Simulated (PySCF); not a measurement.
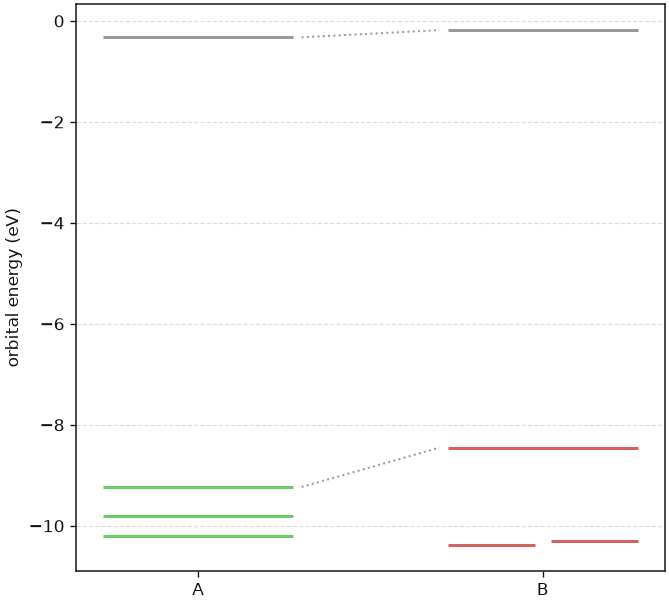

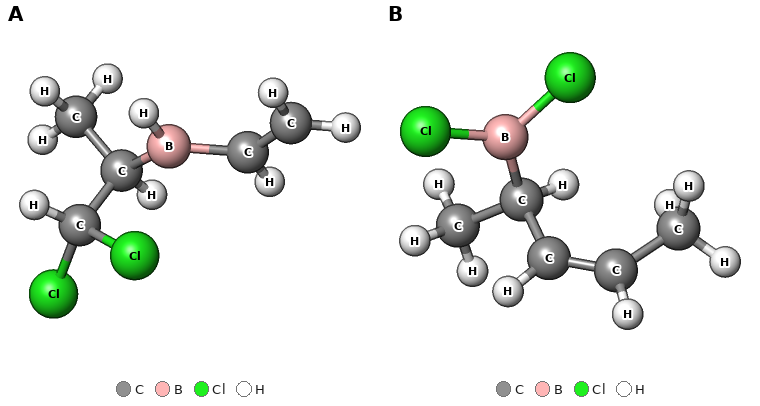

Related molecules: A is C₅H₉BCl₂, SMILES C=CB[C@H](C)C(Cl)Cl; B is C₅H₉BCl₂, SMILES C/C=C\[C@@H](C)B(Cl)Cl. Frontier orbital energies, CAM-B3LYP/def2-SVPD with PySCF, at a GFN2-xTB geometry (no frequency check); drawn are at most three filled levels and, in grey, the LUMO with any level within 0.03 eV of it; dotted lines join the HOMOs and the LUMOs.

**What does the change do to the frontier levels?**

From A to B the HOMO rises by 0.78 eV and the LUMO rises by 0.14 eV, so the separation goes from 8.91 to 8.27 eV.

Caveats, for all or some of the runs: one conformer of a flexible molecule; the tight-binding geometry is rougher than a DFT one and adds to the error.

Timing: of two timed runs behind this (TDDFT CAM-B3LYP/def2-SVPD; inputs of 17 atoms), the shorter needed 2 min of wall time and the longer 2.3 min, on one thread of Arm Neoverse N1. The hosts were shared, so the times are rough.
